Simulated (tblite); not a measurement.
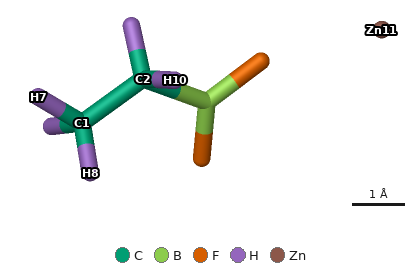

The structure (stick view, seen at a tilt; atoms are numbered from 1 in the order of the input). Sticks mark near contacts. Bond lengths as drawn: B–C 1.68 Å, B–F 1.27 to 1.31 Å, C–C 1.45 Å and C–H 1.10 to 1.13 Å.

## Frequency calculation, with input and output: C2H5BF2Zn (charge +2)

- system: C2H5BF2Zn, charge +2
- method: GFN2-xTB harmonic vibrations, gas phase (tblite 0.8.0)

### Input file
```
{"job": {"kind": "ir", "xc": "GFN2-xTB", "basis": "xTB"}, "charge": 2, "multiplicity": 1}
C     -1.210544    -0.388199     0.106362
C     -0.065740     0.504109     0.198733
B      1.430892    -0.056800    -0.326592
F      2.463636     0.751010    -0.311058
F      1.537182    -1.253753    -0.743293
H     -1.481877    -0.677391    -0.935537
H     -2.186270     0.154663     0.266045
H     -1.214732    -1.218021     0.822015
H     -0.173688     1.418944    -0.409194
H      0.229706     0.696477     1.251298
Zn     4.983908     1.306586    -0.663553
```

The first line tells a small driver script what to run in tblite; the rest is the geometry in Å.

Run on 1 CPU thread, shared host.

Run as:
```bash
OMP_NUM_THREADS=1 python <driver script> task.json out
```

### The program's output
```
mode    cm-1     km/mol
  1      34.2      0.86
  2      54.0      4.93
  3      81.6      7.39
  4      89.5      4.68
  5     178.5     46.35
  6     193.5     14.33
  7     317.5     20.47
  8     399.1     75.87
  9     410.7     21.71
 10     491.8     16.44
 11     596.4     50.85
 12     712.9     97.81
 13     848.9     78.10
 14     996.7    175.18
 15    1056.4    106.97
 16    1101.4     14.38
 17    1136.0      3.25
 18    1159.7    624.48
 19    1174.5    145.42
 20    1296.7     43.26
 21    1381.9     54.07
 22    1450.9    305.77
 23    2555.0    387.15
 24    2755.0    358.33
 25    2761.8    126.26
 26    2840.0     97.03
 27    2964.4    126.00
ZPE 173.690  H(298)-E 199.719  G(298)-E 82.869 kJ/mol  S 391.92 J/(mol K)
```

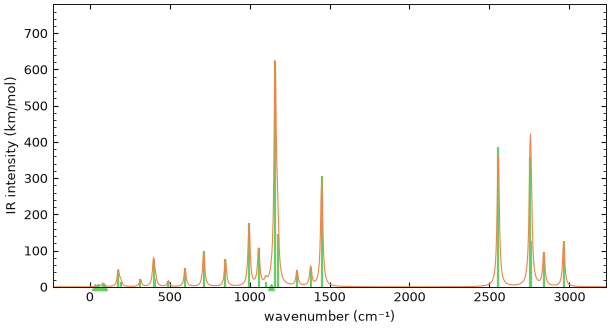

Harmonic infrared spectrum, unscaled: sticks (degenerate modes added up, dark ones marked on the axis) with a Lorentzian envelope of 16 cm⁻¹ full width, scaled to the tallest stick. 27 modes from 34 to 2964 cm⁻¹, none imaginary. The strongest line is at 1160 cm⁻¹ (624 km/mol).

### Results in brief

- outcome: converged
- total energy: −462.4265 eV
- zero-point energy: 41.5130 kcal/mol
- peak memory: 0.39 GiB

The GFN2-xTB harmonic vibrations run behind this (11 atoms in its input) took 0.23 s of wall time on one thread of Arm Neoverse V2. The machine was shared with other jobs, which can slow a run.
